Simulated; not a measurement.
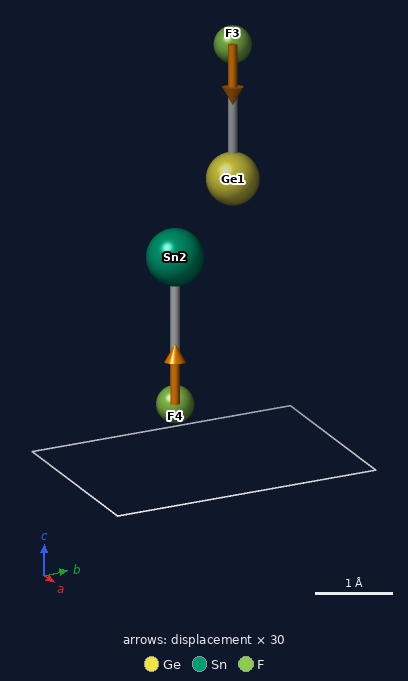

A relaxation of a slab of composition SnGeF₂. The starting structure is drawn; orange arrows show the displacements (the part carried along by the change of the cell is left out), magnified 30 times.

A ball-and-stick model of the cell of the calculation, outlined in the plane, without the vacuum, seen slightly off an axis.

The calculation used DFT, r2SCAN, plane waves, PAW. (plane-wave cutoff 500 eV; k-point mesh 6 × 6 × 1; occupations fermi dirac; smearing width 0.02 eV; no spin polarisation; cell and atoms relaxed; force threshold 0.005 eV/Å)

**Atoms of which element are displaced furthest, and by how much?**

Fluorine: up to 0.027 Å, against 0.001 Å for tin.

**What did the optimiser do to the structure, and how much energy did it gain?**

After 5 accepted moves (7 points after the start) the energy has fallen by 35.0 meV per cell of the calculation. Largest force component: 0.66 eV/Å at the start, 0.00064 eV/Å at the end. The line search rejected the trial step at point 1 of the run. The SCF was repeated once at an unchanged geometry on a basis and grid sized afresh for the cell, which shifted the energy by 1.4 meV per cell of the calculation at most. The largest moves, 0.027 Å, are those of F3 and F4. F3 goes along the normal (−c). By element the largest moves are F 0.027 Å, Sn 0.001 Å. Ge stays in place. In the plane the drawn cell goes a 4.677 → 4.584 Å (−2.0 %), b 4.677 → 4.584 Å (−2.0 %). Near-neighbour distances that change, for instance: Ge1–F3 1.784 → 1.757 Å, Sn2–F4 1.953 → 1.927 Å. Cost: 2.5 min on 4 threads of AMD EPYC (Zen 3), on a shared host, peak memory 2 GiB.
